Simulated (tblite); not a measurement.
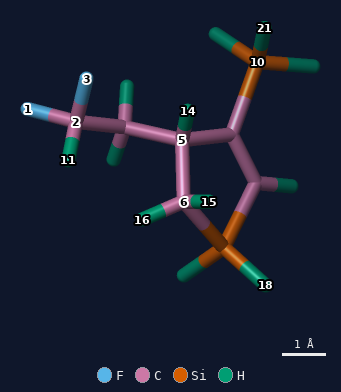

C6H12F2Si2, before the relaxation. The picture is a stick view, seen at a tilt.

Method: GFN2-xTB geometry optimisation, gas phase (tblite 0.8.0).

```xyz
22

F    -1.4943   -3.1584   -1.4240
C    -1.0004   -2.4915   -0.3600
F    -1.9531   -2.5097    0.6043
C    -0.6850   -1.0571   -0.7578
C    -0.1468   -0.2200    0.4326
C     1.2873   -0.6622    0.8456
Si    2.5111    0.5822    0.0234
C     1.1369    1.8079   -0.1760
C    -0.0832    1.2754    0.0713
Si   -1.6612    2.2675    0.0872
H    -0.1332   -3.0531    0.0157
H     0.0176   -1.0705   -1.5872
H    -1.6166   -0.6239   -1.1258
H    -0.7986   -0.3671    1.2906
H     1.3985   -0.5519    1.9364
H     1.5390   -1.6870    0.5828
H     2.9903    0.0735   -1.2780
H     3.5630    1.0275    0.9664
H     1.3548    2.8362   -0.4189
H    -1.3386    3.7208    0.0327
H    -2.4156    1.9812    1.3295
H    -2.4822    1.8996   -1.0919
```

Q: Where does the relaxation end?

A: The largest move after the best rigid fit is that of F3, 0.32 Å. Largest moves by element: F 0.32 Å, H 0.26 Å, C 0.11 Å, Si 0.08 Å. Some distances before and after: Si10–H20 1.490 → 1.463 Å, C5–C9 1.540 → 1.513 Å, C9–Si10 1.864 → 1.888 Å, Si7–C8 1.852 → 1.876 Å. Bond angles that change, for instance: Si7–C8–H19 120.3° → 126.1°, C9–C8–H19 126.7° → 121.0°, H17–Si7–H18 115.7° → 110.2°. The energy falls by 0.169 eV in 73 geometry steps.

The structure at the end:

```xyz
22

F    -1.4017   -3.1174   -1.4462
C    -1.0573   -2.4024   -0.3440
F    -2.1700   -2.3587    0.4320
C    -0.6118   -1.0035   -0.7282
C    -0.0796   -0.2163    0.4782
C     1.3445   -0.6614    0.8508
Si    2.5236    0.5611   -0.0163
C     1.1121    1.7846   -0.1900
C    -0.0750    1.2537    0.1188
Si   -1.7059    2.2047    0.1059
H    -0.3000   -2.9857    0.2017
H     0.1625   -1.0835   -1.4929
H    -1.4757   -0.4945   -1.1610
H    -0.7711   -0.3828    1.3125
H     1.4700   -0.5902    1.9312
H     1.5138   -1.7032    0.5885
H     3.0401    0.0639   -1.2970
H     3.6280    0.9981    0.8392
H     1.1986    2.8181   -0.4876
H    -1.4102    3.6368    0.0719
H    -2.4580    1.8558    1.3128
H    -2.4871    1.8420   -1.0816
```

The end point in the same view:

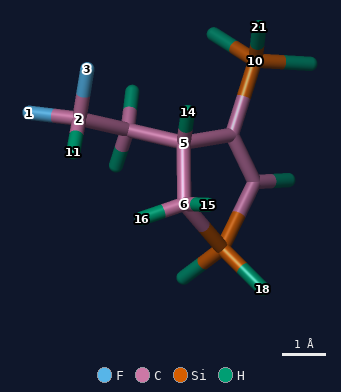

The GFN2-xTB geometry optimisation behind this (22 atoms in its input) needed 2.8 s of wall time on one thread of Intel Xeon at 2.5 GHz, with a peak memory of 0.18 GiB. The host was shared, so the time is rough.
